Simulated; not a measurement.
# Si on Rh(100): the work function

The potential energy of an electron, averaged over planes parallel to the surface, for a clean slab of Rh(100) and one with Si on its upper face (r²SCAN). Zero is each slab's Fermi level.

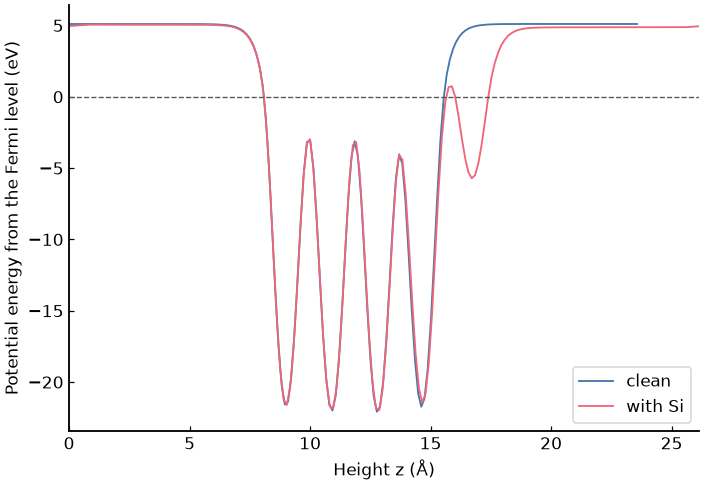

There is one Si atom to 14.4 Å² of surface. Si lowers the work function of the covered face from 5.10 to 4.87 eV; the bare lower face of the same slab stays at 5.05 eV. A drop means that the layer carries a dipole with its positive end outwards, of 0.02 e Å for each adsorbate. The slopes at the cell's edges are the counter-step of the dipole correction.

Unless a measurement is named, the values are calculated.

Run times and hardware (r2SCAN, cutoff 500 eV), all on 4 threads of Arm Neoverse V1, shared host:

| run | formula | atoms | k-mesh | wall time |
| --- | --- | --- | --- | --- |
| relaxation of atoms | Rh | 4 | 11×11×1 | 28 s |
| relaxation of atoms and DOS | SiRh8 | 18 | 6×6×1 | 9.7 min |
